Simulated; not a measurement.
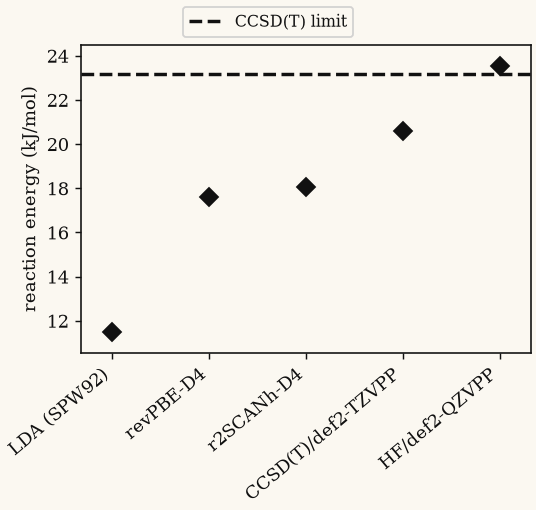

Electronic reaction energy of Si₂H₅O₃F (O[Si](O)(F)O[SiH3]) + H₂O (O) → SiH₃O₃F (O[Si](O)(O)F) + SiH₄O (O[SiH3]) (SMILES in brackets) at several levels (functionals in def2-TZVPP unless a basis is named), isolated molecules at PBE0-D4 triple-zeta geometries, minima by their frequencies, no zero-point or thermal terms. The line is frozen-core CCSD(T) at the basis limit (MP2 extrapolated from triple and quadruple zeta, plus CCSD(T) less MP2 in a smaller set). The distance of CCSD(T)/def2-TZVPP to the limit includes basis error.

**What do zero-point energy and temperature add?**

Zero-point change 1.8 kJ/mol; at 298.15 K and 1 bar the CCSD(T) limit plus thermal terms gives an enthalpy of reaction of 21.7 and a free energy of 24.7 kJ/mol (harmonic PBE0-D4 modes, ideal gas).

**Give the values.**

| level | kJ/mol | less CCSD(T) limit |
| --- | --- | --- |
| LDA (SPW92) | 11.5 | −11.7 |
| revPBE-D4 | 17.6 | −5.6 |
| r2SCANh-D4 | 18.1 | −5.1 |
| CCSD(T)/def2-TZVPP | 20.6 | −2.6 |
| HF/def2-QZVPP | 23.5 | 0.3 |
| CCSD(T) limit | 23.2 | 0.0 |

Note: one conformer of each flexible molecule.
